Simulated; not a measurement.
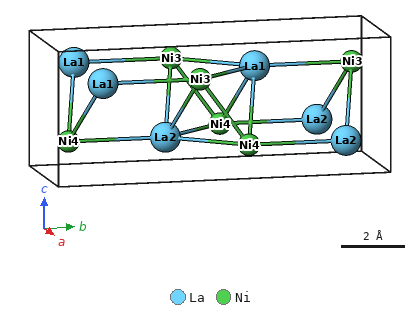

*The input geometry (ball-and-stick view of the cell 2 times as large as that of the calculation, set on its symmetry axes, seen slightly off an axis; atoms are numbered from 1 in the order of the input). An atom can appear more than once, as a periodic image.*

Near neighbours in the periodic cell (some may lie outside the picture): La has 7 Ni at 2.98 to 3.18 Å; Ni has 7 La at 2.98 to 3.18 Å and 2 Ni at 2.72 Å.

**Run report: LaNi, geometry relaxation (part 1 of 2)**

LaNi (Cmcm, 4 atoms in the cell), computed with DFT, PBE, all-electron LAPW, non-relativistic, no spin polarisation.

It belongs to a series of runs on one base structure; here: no relativity, cell and atoms relaxed. Figures and captions count atoms from 1; the log counts them from 0 in places.

Output
```
The last accepted step is kept in [file] (removed where the run ends without a failure and the disk answers)
LAPW: plane waves up to 8.762 Å⁻¹, error target 5.0e-4 eV per atom; Ni in spheres of 1.317 Å, 18 of its electrons in bands, Dirac shells []; La in spheres of 1.317 Å, 29 of its electrons in bands, Dirac shells [] (how accurate: hamiltonian.pseudopotentials.lapw.basis_error, Limitations)
Engine: dft, x86_64-unknown-linux-gnu
Pseudopotentials: kind: all_electron
Pseudopotential: La, LAPW, valence charge 29, lapw/all_electron/none/La, Schrödinger's equation, point nucleus
Pseudopotential: Ni, LAPW, valence charge 18, lapw/all_electron/none/Ni, Schrödinger's equation, point nucleus
Functional definition: PBE
  parameter kappa = 0.804
  parameter beta = 0.06672455060314922
  exchange = pbe_x(kappa = kappa, mu = beta*pi^2/3)
  correlation = pbe_c(beta = beta)
Crystal: 4 atoms, lattice volume = 92.273 Å³
Basis set: ecut = 292.5025603283206 eV, 1043 PW (Γ), FFT grids on a1+a2, a2, a3, exchange–correlation at level 2
Bands: 57, of which v1, the nominal top of the filled ones, is band 47 counted from 1 (46 counted from 0)
Symmetry: 8 space group operations
Space group: Cmcm (ITA 63), of the structure as read, at distance tolerance 4.5e-5 Å
k-points: 155 of 800
Non-local potential: La, projectors of the file, none
Non-local potential: Ni, projectors of the file, none
Initial density: superposition of atomic densities (chi_scale 0.1, normalization cell, long waves kept (reshape's long-wave potential 0.01 eV rms))
Initial wavefunctions: plane waves of lowest kinetic energy (no species holds an atomic orbital)
Functional: x = pbe(κ = 0.804, μ = 0.2195149727645171), c = pbe(β = 0.06672455060314922)
iter 1 solved again at ethr=8.70e-3 eV; its pass at ethr=1.00e-1 eV (dr2=8.18e0 eV) is discarded
SCF iter   1: F=—  HF=-529634.603346 eV  |F-HF|=—  |Δ(HF+E_count)|=         —  Δρ=5.16e-2  dr2=8.18e0  ethr=8.70e-3  ⟨swp⟩=2.0  Hψ=57802  notcnv=0
preconditioner: auto → Kerker (q_TF=auto, 2.737 Å⁻¹)  [metal: Δε(μ)=0.005 eV  Ē_g=7.082 eV  σ=0.050 eV  W_gap=0.03  n_scr=30 (ndim 8)  ℏωp=23.8 eV  f_vac=0.000  D(μ)=5.81/eV (n_scr^D=58)]
SCF iter   2: F=—  HF=-529668.401333 eV  |F-HF|=—  |Δ(HF+E_count)|=    3.38e1  Δρ=4.33e-1  dr2=4.63e2  ethr=8.70e-3  ⟨swp⟩=3.2  Hψ=30716  notcnv=0  recentre
SCF iter   3: F=—  HF=-529633.935140 eV  |F-HF|=—  |Δ(HF+E_count)|=    3.45e1  Δρ=5.06e-2  dr2=8.14e0  ethr=8.70e-3  ⟨swp⟩=3.0  Hψ=27844  notcnv=0
SCF iter   4: F=—  HF=-529632.951385 eV  |F-HF|=—  |Δ(HF+E_count)|=   9.84e-1  Δρ=4.18e-2  dr2=5.82e0  ethr=8.66e-3  ⟨swp⟩=2.0  Hψ=25420  notcnv=0
SCF iter   5: F=—  HF=-529632.148373 eV  |F-HF|=—  |Δ(HF+E_count)|=   8.03e-1  Δρ=2.30e-2  dr2=1.99e0  ethr=6.20e-3  ⟨swp⟩=2.0  Hψ=25745  notcnv=0
SCF iter   6: F=—  HF=-529631.884627 eV  |F-HF|=—  |Δ(HF+E_count)|=   2.64e-1  Δρ=1.52e-2  dr2=9.58e-1  ethr=2.12e-3  ⟨swp⟩=2.2  Hψ=26380  notcnv=0
SCF iter   7: F=—  HF=-529632.660468 eV  |F-HF|=—  |Δ(HF+E_count)|=         —  Δρ=5.69e-2  dr2=7.21e0  ethr=1.02e-3  ⟨swp⟩=3.0  Hψ=29586  notcnv=0
the basis was enlarged: its passes take 1.3 MiB over the memory plan, 2 of 2 planned eigensolver slots
SCF iter   8: F=—  HF=-529631.820684 eV  |F-HF|=—  |Δ(HF+E_count)|=   8.40e-1  Δρ=1.89e-2  dr2=7.98e-1  ethr=1.02e-3  ⟨swp⟩=3.0  Hψ=28912  notcnv=0
SCF iter   9: F=—  HF=-529631.772198 eV  |F-HF|=—  |Δ(HF+E_count)|=   4.85e-2  Δρ=1.31e-2  dr2=6.19e-1  ethr=8.49e-4  ⟨swp⟩=3.0  Hψ=28114  notcnv=0
iter 10 solved again at ethr=1.70e-5 eV; its pass at ethr=6.58e-4 eV (dr2=1.60e-2 eV) is discarded
SCF iter  10: F=—  HF=-529631.729553 eV  |F-HF|=—  |Δ(HF+E_count)|=   4.26e-2  Δρ=4.27e-3  dr2=1.59e-2  ethr=1.70e-5  ⟨swp⟩=2.0  Hψ=45616  notcnv=0
SCF iter  11: F=—  HF=-529631.673028 eV  |F-HF|=—  |Δ(HF+E_count)|=   5.65e-2  Δρ=2.56e-3  dr2=1.79e-2  ethr=1.69e-5  ⟨swp⟩=3.0  Hψ=30489  notcnv=0
SCF iter  12: F=—  HF=-529631.673572 eV  |F-HF|=—  |Δ(HF+E_count)|=   5.44e-4  Δρ=2.98e-3  dr2=2.08e-2  ethr=1.69e-5  ⟨swp⟩=3.0  Hψ=28829  notcnv=0
SCF iter  13: F=—  HF=-529631.673496 eV  |F-HF|=—  |Δ(HF+E_count)|=   7.53e-5  Δρ=2.73e-3  dr2=1.76e-2  ethr=1.69e-5  ⟨swp⟩=2.0  Hψ=27298  notcnv=0
SCF iter  14: F=—  HF=-529631.671200 eV  |F-HF|=—  |Δ(HF+E_count)|=   2.30e-3  Δρ=1.98e-3  dr2=9.32e-3  ethr=1.69e-5  ⟨swp⟩=2.0  Hψ=26988  notcnv=0
SCF iter  15: F=—  HF=-529631.668484 eV  |F-HF|=—  |Δ(HF+E_count)|=   2.72e-3  Δρ=5.17e-4  dr2=6.28e-4  ethr=9.92e-6  ⟨swp⟩=2.2  Hψ=27308  notcnv=0
SCF iter  16: F=—  HF=-529631.668327 eV  |F-HF|=—  |Δ(HF+E_count)|=   1.56e-4  Δρ=1.76e-4  dr2=6.18e-5  ethr=6.68e-7  ⟨swp⟩=2.2  Hψ=27276  notcnv=0
SCF iter  17: F=—  HF=-529631.668324 eV  |F-HF|=—  |Δ(HF+E_count)|=   3.53e-6  Δρ=5.82e-5  dr2=6.38e-6  ethr=6.57e-8  ⟨swp⟩=2.0  Hψ=27239  notcnv=0
SCF iter  18: F=—  HF=-529631.668324 eV  |F-HF|=—  |Δ(HF+E_count)|=   3.75e-8  Δρ=3.17e-5  dr2=2.01e-6  ethr=6.79e-9  ⟨swp⟩=2.0  Hψ=27240  notcnv=0
SCF iter  19: F=—  HF=-529631.668325 eV  |F-HF|=—  |Δ(HF+E_count)|=   1.79e-6  Δρ=5.69e-5  dr2=7.87e-6  ethr=2.14e-9  ⟨swp⟩=3.0  Hψ=28874  notcnv=0  recentre
SCF iter  20: F=—  HF=-529631.668323 eV  |F-HF|=—  |Δ(HF+E_count)|=   2.03e-6  Δρ=1.57e-5  dr2=5.76e-7  ethr=2.14e-9  ⟨swp⟩=3.0  Hψ=28389  notcnv=0
SCF iter  21: F=-529631.668323 eV  HF=-529631.668323 eV  |F-HF|=5.82e-10  |Δ(HF+E_count)|=   1.31e-7  Δρ=2.29e-6  dr2=5.79e-9  ethr=6.13e-10  ⟨swp⟩=2.0  Hψ=27238  notcnv=0
SCF 1 converged in 21 iterations: F = -529631.668323 eV  dr2 = 5.79e-9
relax step   1: F+E_penalty+E_count = -529631.66832333 eV  Δ(F+E_penalty+E_count) = +0.000e0 eV  max|allowed force component| = 6.484e-2 eV/Å  Δτ_max = 0.0000 Å  P = -0.095 GPa  Ω = 92.273 Å³  (21 SCF iters, accepted)
Crystal: 4 atoms, lattice volume = 92.216 Å³
Basis set: ecut = 292.62269213805325 eV, 1043 PW (Γ), FFT grids on a1+a2, a2, a3, exchange–correlation at level 2
Initial density: handed on by an earlier stage of this run
Initial wavefunctions: those handed on with the density
iter 1 solved again at ethr=1.44e-5 eV; its pass at ethr=1.00e-1 eV (dr2=1.35e-2 eV) is discarded
SCF iter   1: F=—  HF=-529631.672897 eV  |F-HF|=—  |Δ(HF+E_count)|=         —  Δρ=1.74e-3  dr2=1.37e-2  ethr=1.44e-5  ⟨swp⟩=3.0  Hψ=48409  notcnv=0
preconditioner: auto → Kerker (q_TF=auto, 2.737 Å⁻¹)  [metal: Δε(μ)=0.001 eV  Ē_g=6.725 eV  σ=0.050 eV  W_gap=0.00  n_scr=30 (ndim 8)  ℏωp=23.8 eV  f_vac=0.007  D(μ)=4.18/eV (n_scr^D=38)]
SCF iter   2: F=—  HF=-529631.682903 eV  |F-HF|=—  |Δ(HF+E_count)|=   1.00e-2  Δρ=4.30e-3  dr2=3.96e-2  ethr=1.44e-5  ⟨swp⟩=3.0  Hψ=27876  notcnv=0  recentre
SCF iter   3: F=—  HF=-529631.672012 eV  |F-HF|=—  |Δ(HF+E_count)|=   1.09e-2  Δρ=1.38e-3  dr2=8.58e-3  ethr=1.44e-5  ⟨swp⟩=3.0  Hψ=27634  notcnv=0
SCF iter   4: F=—  HF=-529631.671353 eV  |F-HF|=—  |Δ(HF+E_count)|=   6.60e-4  Δρ=8.91e-4  dr2=4.01e-3  ethr=9.12e-6  ⟨swp⟩=2.0  Hψ=26957  notcnv=0
iter 5 solved again at ethr=1.51e-7 eV; its pass at ethr=4.26e-6 eV (dr2=1.42e-4 eV) is discarded
SCF iter   5: F=—  HF=-529631.670635 eV  |F-HF|=—  |Δ(HF+E_count)|=   7.18e-4  Δρ=2.16e-4  dr2=1.42e-4  ethr=1.51e-7  ⟨swp⟩=2.0  Hψ=45512  notcnv=0
SCF iter   6: F=—  HF=-529631.670590 eV  |F-HF|=—  |Δ(HF+E_count)|=   4.50e-5  Δρ=6.17e-5  dr2=4.55e-6  ethr=1.51e-7  ⟨swp⟩=3.0  Hψ=27826  notcnv=0
SCF iter   7: F=—  HF=-529631.670590 eV  |F-HF|=—  |Δ(HF+E_count)|=   6.58e-8  Δρ=4.79e-5  dr2=2.53e-6  ethr=4.84e-9  ⟨swp⟩=2.0  Hψ=27219  notcnv=0
SCF iter   8: F=—  HF=-529631.670590 eV  |F-HF|=—  |Δ(HF+E_count)|=   7.24e-7  Δρ=2.17e-5  dr2=6.04e-7  ethr=2.69e-9  ⟨swp⟩=2.4  Hψ=27312  notcnv=0
SCF iter   9: F=—  HF=-529631.670591 eV  |F-HF|=—  |Δ(HF+E_count)|=   2.97e-7  Δρ=1.57e-5  dr2=4.87e-7  ethr=6.43e-10  ⟨swp⟩=3.0  Hψ=27625  notcnv=0
SCF iter  10: F=-529631.670591 eV  HF=-529631.670591 eV  |F-HF|=3.20e-8  |Δ(HF+E_count)|=   1.28e-7  Δρ=4.74e-6  dr2=3.45e-8  ethr=5.18e-10  ⟨swp⟩=2.5  Hψ=27320  notcnv=0
SCF 2 converged in 10 iterations: F = -529631.670591 eV  dr2 = 3.45e-8
relax step   2: F+E_penalty+E_count = -529631.67059053 eV  Δ(F+E_penalty+E_count) = -2.267e-3 eV  max|allowed force component| = 5.168e-2 eV/Å  Δτ_max = 0.0264 Å  P = +0.102 GPa  Ω = 92.216 Å³  (10 SCF iters, accepted)
Crystal: 4 atoms, lattice volume = 92.219 Å³
Basis set: ecut = 292.6178589197487 eV, 1043 PW (Γ), FFT grids on a1+a2, a2, a3, exchange–correlation at level 2
iter 1 solved again at ethr=2.58e-6 eV; its pass at ethr=1.00e-1 eV (dr2=2.42e-3 eV) is discarded
SCF iter   1: F=—  HF=-529631.672819 eV  |F-HF|=—  |Δ(HF+E_count)|=         —  Δρ=7.82e-4  dr2=3.13e-3  ethr=2.58e-6  ⟨swp⟩=3.1  Hψ=49723  notcnv=0
preconditioner: auto → Kerker (q_TF=auto, 2.737 Å⁻¹)  [metal: Δε(μ)=0.011 eV  Ē_g=6.707 eV  σ=0.050 eV  W_gap=0.06  n_scr=30 (ndim 8)  ℏωp=23.8 eV  f_vac=0.005  D(μ)=4.35/eV (n_scr^D=40)]
SCF iter   2: F=—  HF=-529631.672454 eV  |F-HF|=—  |Δ(HF+E_count)|=   3.65e-4  Δρ=4.91e-4  dr2=1.05e-3  ethr=2.58e-6  ⟨swp⟩=2.0  Hψ=27218  notcnv=0
SCF iter   3: F=—  HF=-529631.673499 eV  |F-HF|=—  |Δ(HF+E_count)|=   1.04e-3  Δρ=1.44e-3  dr2=5.94e-3  ethr=1.11e-6  ⟨swp⟩=3.0  Hψ=28163  notcnv=0  recentre
iter 4 solved again at ethr=9.62e-8 eV; its pass at ethr=1.11e-6 eV (dr2=9.05e-5 eV) is discarded
SCF iter   4: F=—  HF=-529631.672221 eV  |F-HF|=—  |Δ(HF+E_count)|=   1.28e-3  Δρ=1.52e-4  dr2=9.00e-5  ethr=9.62e-8  ⟨swp⟩=2.0  Hψ=46108  notcnv=0
SCF iter   5: F=—  HF=-529631.672201 eV  |F-HF|=—  |Δ(HF+E_count)|=   2.02e-5  Δρ=4.55e-5  dr2=2.21e-6  ethr=9.58e-8  ⟨swp⟩=3.0  Hψ=27695  notcnv=0
SCF iter   6: F=—  HF=-529631.672198 eV  |F-HF|=—  |Δ(HF+E_count)|=   2.53e-6  Δρ=2.92e-5  dr2=1.41e-6  ethr=2.35e-9  ⟨swp⟩=3.0  Hψ=29289  notcnv=0
SCF iter   7: F=—  HF=-529631.672198 eV  |F-HF|=—  |Δ(HF+E_count)|=   5.95e-7  Δρ=1.88e-5  dr2=4.65e-7  ethr=1.50e-9  ⟨swp⟩=2.7  Hψ=27378  notcnv=0
SCF iter   8: F=—  HF=-529631.672198 eV  |F-HF|=—  |Δ(HF+E_count)|=   1.20e-7  Δρ=4.99e-6  dr2=7.00e-8  ethr=4.95e-10  ⟨swp⟩=2.4  Hψ=27295  notcnv=0
SCF iter   9: F=-529631.672198 eV  HF=-529631.672198 eV  |F-HF|=1.99e-8  |Δ(HF+E_count)|=   4.42e-9  Δρ=1.79e-6  dr2=6.43e-9  ethr=7.44e-11  ⟨swp⟩=2.0  Hψ=27216  notcnv=0
SCF 3 converged in 9 iterations: F = -529631.672198 eV  dr2 = 6.43e-9
relax step   3: F+E_penalty+E_count = -529631.67219799 eV  Δ(F+E_penalty+E_count) = -1.607e-3 eV  max|allowed force component| = 2.877e-2 eV/Å  Δτ_max = 0.0087 Å  P = +0.005 GPa  Ω = 92.219 Å³  (9 SCF iters, accepted)
Crystal: 4 atoms, lattice volume = 92.041 Å³
Basis set: ecut = 292.9935549561638 eV, 1043 PW (Γ), FFT grids on a1+a2, a2, a3, exchange–correlation at level 2
iter 1 solved again at ethr=3.57e-6 eV; its pass at ethr=1.00e-1 eV (dr2=3.35e-3 eV) is discarded
SCF iter   1: F=—  HF=-529631.673910 eV  |F-HF|=—  |Δ(HF+E_count)|=         —  Δρ=9.08e-4  dr2=4.04e-3  ethr=3.57e-6  ⟨swp⟩=3.2  Hψ=49228  notcnv=0
preconditioner: auto → Kerker (q_TF=auto, 2.738 Å⁻¹)  [metal: Δε(μ)=0.008 eV  Ē_g=6.715 eV  σ=0.050 eV  W_gap=0.04  n_scr=30 (ndim 8)  ℏωp=23.9 eV  f_vac=0.005  D(μ)=4.41/eV (n_scr^D=40)]
SCF iter   2: F=—  HF=-529631.673546 eV  |F-HF|=—  |Δ(HF+E_count)|=   3.63e-4  Δρ=6.68e-4  dr2=1.37e-3  ethr=3.57e-6  ⟨swp⟩=2.0  Hψ=27210  notcnv=0
SCF iter   3: F=—  HF=-529631.673844 eV  |F-HF|=—  |Δ(HF+E_count)|=   2.98e-4  Δρ=1.05e-3  dr2=3.94e-3  ethr=1.45e-6  ⟨swp⟩=2.7  Hψ=27367  notcnv=0  recentre
SCF iter   4: F=—  HF=-529631.673208 eV  |F-HF|=—  |Δ(HF+E_count)|=   6.37e-4  Δρ=3.14e-4  dr2=4.79e-4  ethr=1.45e-6  ⟨swp⟩=2.1  Hψ=27232  notcnv=0
iter 5 solved again at ethr=4.05e-8 eV; its pass at ethr=5.10e-7 eV (dr2=3.81e-5 eV) is discarded
SCF iter   5: F=—  HF=-529631.673122 eV  |F-HF|=—  |Δ(HF+E_count)|=   8.61e-5  Δρ=1.09e-4  dr2=3.78e-5  ethr=4.05e-8  ⟨swp⟩=2.0  Hψ=45434  notcnv=0
SCF iter   6: F=—  HF=-529631.673112 eV  |F-HF|=—  |Δ(HF+E_count)|=   9.32e-6  Δρ=3.38e-5  dr2=1.51e-6  ethr=4.02e-8  ⟨swp⟩=3.0  Hψ=27741  notcnv=0
SCF iter   7: F=—  HF=-529631.673112 eV  |F-HF|=—  |Δ(HF+E_count)|=   5.32e-8  Δρ=1.98e-5  dr2=4.96e-7  ethr=1.60e-9  ⟨swp⟩=2.0  Hψ=27212  notcnv=0
SCF iter   8: F=-529631.673112 eV  HF=-529631.673112 eV  |F-HF|=1.01e-7  |Δ(HF+E_count)|=   9.83e-8  Δρ=6.44e-6  dr2=9.70e-8  ethr=5.28e-10  ⟨swp⟩=2.0  Hψ=27213  notcnv=0
SCF 4 converged in 8 iterations: F = -529631.673112 eV  dr2 = 9.70e-8
relax step   4: F+E_penalty+E_count = -529631.67311223 eV  Δ(F+E_penalty+E_count) = -9.142e-4 eV  max|allowed force component| = 4.769e-3 eV/Å  Δτ_max = 0.0142 Å  P = +0.018 GPa  Ω = 92.041 Å³  (8 SCF iters, accepted)
Crystal: 4 atoms, lattice volume = 92.213 Å³
Basis set: ecut = 292.630041450192 eV, 1043 PW (Γ), FFT grids on a1+a2, a2, a3, exchange–correlation at level 2
iter 1 solved again at ethr=6.08e-7 eV; its pass at ethr=1.00e-1 eV (dr2=5.72e-4 eV) is discarded
SCF iter   1: F=—  HF=-529631.673844 eV  |F-HF|=—  |Δ(HF+E_count)|=         —  Δρ=4.38e-4  dr2=5.24e-4  ethr=6.08e-7  ⟨swp⟩=4.0  Hψ=52837  notcnv=0
preconditioner: auto → Kerker (q_TF=auto, 2.737 Å⁻¹)  [metal: Δε(μ)=0.004 eV  Ē_g=6.716 eV  σ=0.050 eV  W_gap=0.02  n_scr=30 (ndim 8)  ℏωp=23.8 eV  f_vac=0.005  D(μ)=4.46/eV (n_scr^D=40)]
SCF iter   2: F=—  HF=-529631.674172 eV  |F-HF|=—  |Δ(HF+E_count)|=   3.28e-4  Δρ=8.39e-4  dr2=2.03e-3  ethr=5.57e-7  ⟨swp⟩=3.0  Hψ=27954  notcnv=0  recentre
SCF iter   3: F=—  HF=-529631.673798 eV  |F-HF|=—  |Δ(HF+E_count)|=   3.74e-4  Δρ=3.70e-4  dr2=3.63e-4  ethr=5.57e-7  ⟨swp⟩=3.0  Hψ=27598  notcnv=0
SCF iter   4: F=—  HF=-529631.673760 eV  |F-HF|=—  |Δ(HF+E_count)|=   3.79e-5  Δρ=2.93e-4  dr2=2.74e-4  ethr=3.86e-7  ⟨swp⟩=2.0  Hψ=27209  notcnv=0
SCF iter   5: F=—  HF=-529631.673711 eV  |F-HF|=—  |Δ(HF+E_count)|=   4.90e-5  Δρ=1.31e-4  dr2=5.64e-5  ethr=2.92e-7  ⟨swp⟩=2.0  Hψ=27209  notcnv=0
iter 6 solved again at ethr=2.86e-9 eV; its pass at ethr=6.00e-8 eV (dr2=2.69e-6 eV) is discarded
SCF iter   6: F=—  HF=-529631.673701 eV  |F-HF|=—  |Δ(HF+E_count)|=   9.78e-6  Δρ=3.39e-5  dr2=2.66e-6  ethr=2.86e-9  ⟨swp⟩=2.0  Hψ=45482  notcnv=0
SCF iter   7: F=—  HF=-529631.673701 eV  |F-HF|=—  |Δ(HF+E_count)|=   3.26e-7  Δρ=1.34e-5  dr2=2.52e-7  ethr=2.83e-9  ⟨swp⟩=2.9  Hψ=27474  notcnv=0
SCF iter   8: F=-529631.673701 eV  HF=-529631.673701 eV  |F-HF|=8.91e-8  |Δ(HF+E_count)|=   2.79e-9  Δρ=7.26e-6  dr2=7.46e-8  ethr=2.68e-10  ⟨swp⟩=2.0  Hψ=27209  notcnv=0
SCF 5 converged in 8 iterations: F = -529631.673701 eV  dr2 = 7.46e-8
relax step   5: F+E_penalty+E_count = -529631.67370085 eV  Δ(F+E_penalty+E_count) = -5.886e-4 eV  max|allowed force component| = 4.469e-3 eV/Å  Δτ_max = 0.0064 Å  P = -0.083 GPa  Ω = 92.213 Å³  (8 SCF iters, accepted)
Crystal: 4 atoms, lattice volume = 92.050 Å³
Basis set: ecut = 292.9743300048235 eV, 1043 PW (Γ), FFT grids on a1+a2, a2, a3, exchange–correlation at level 2
iter 1 solved again at ethr=6.50e-6 eV; its pass at ethr=1.00e-1 eV (dr2=6.11e-3 eV) is discarded
SCF iter   1: F=—  HF=-529631.675901 eV  |F-HF|=—  |Δ(HF+E_count)|=         —  Δρ=1.33e-3  dr2=6.54e-3  ethr=6.50e-6  ⟨swp⟩=3.6  Hψ=52906  notcnv=0
preconditioner: auto → Kerker (q_TF=auto, 2.738 Å⁻¹)  [metal: Δε(μ)=0.008 eV  Ē_g=6.725 eV  σ=0.050 eV  W_gap=0.04  n_scr=30 (ndim 8)  ℏωp=23.9 eV  f_vac=0.006  D(μ)=4.49/eV (n_scr^D=40)]
SCF iter   2: F=—  HF=-529631.675655 eV  |F-HF|=—  |Δ(HF+E_count)|=   2.46e-4  Δρ=1.23e-3  dr2=3.18e-3  ethr=6.50e-6  ⟨swp⟩=2.0  Hψ=27208  notcnv=0
SCF iter   3: F=—  HF=-529631.675390 eV  |F-HF|=—  |Δ(HF+E_count)|=   2.64e-4  Δρ=1.10e-3  dr2=4.35e-3  ethr=3.38e-6  ⟨swp⟩=2.3  Hψ=27259  notcnv=0
SCF iter   4: F=—  HF=-529631.674722 eV  |F-HF|=—  |Δ(HF+E_count)|=   6.68e-4  Δρ=4.48e-4  dr2=6.55e-4  ethr=3.38e-6  ⟨swp⟩=2.0  Hψ=27210  notcnv=0
iter 5 solved again at ethr=6.88e-8 eV; its pass at ethr=6.97e-7 eV (dr2=6.46e-5 eV) is discarded
SCF iter   5: F=—  HF=-529631.674624 eV  |F-HF|=—  |Δ(HF+E_count)|=   9.78e-5  Δρ=1.72e-4  dr2=6.43e-5  ethr=6.88e-8  ⟨swp⟩=2.0  Hψ=45416  notcnv=0
SCF iter   6: F=—  HF=-529631.674614 eV  |F-HF|=—  |Δ(HF+E_count)|=   1.04e-5  Δρ=4.06e-5  dr2=1.67e-6  ethr=6.84e-8  ⟨swp⟩=2.8  Hψ=27503  notcnv=0
SCF iter   7: F=—  HF=-529631.674614 eV  |F-HF|=—  |Δ(HF+E_count)|=   5.37e-7  Δρ=2.36e-5  dr2=5.81e-7  ethr=1.78e-9  ⟨swp⟩=2.2  Hψ=27248  notcnv=0
SCF iter   8: F=-529631.674615 eV  HF=-529631.674615 eV  |F-HF|=3.14e-8  |Δ(HF+E_count)|=   2.00e-7  Δρ=7.93e-6  dr2=8.89e-8  ethr=6.18e-10  ⟨swp⟩=2.4  Hψ=27294  notcnv=0
SCF 6 converged in 8 iterations: F = -529631.674615 eV  dr2 = 8.89e-8
relax step   6: F+E_penalty+E_count = -529631.67461457 eV  Δ(F+E_penalty+E_count) = -9.137e-4 eV  max|allowed force component| = 1.350e-2 eV/Å  Δτ_max = 0.0134 Å  P = +0.034 GPa  Ω = 92.050 Å³  (8 SCF iters, accepted)
Crystal: 4 atoms, lattice volume = 92.138 Å³
Basis set: ecut = 292.7879778046813 eV, 1043 PW (Γ), FFT grids on a1+a2, a2, a3, exchange–correlation at level 2
iter 1 solved again at ethr=1.85e-7 eV; its pass at ethr=1.00e-1 eV (dr2=1.74e-4 eV) is discarded
```

Cost: the run behind this (4 atoms in its input) took 7.7 min (wall time) on 2 threads of Intel Xeon Platinum 8488C (Sapphire Rapids), with a peak memory of 1.6 GiB. The command was `dft run input.yaml --threads 2 --pin off --max-ram 6144MiB --backend cpu --events-out ev --progress --plain --runs-dir out`. The host was shared, and the program was a development build.
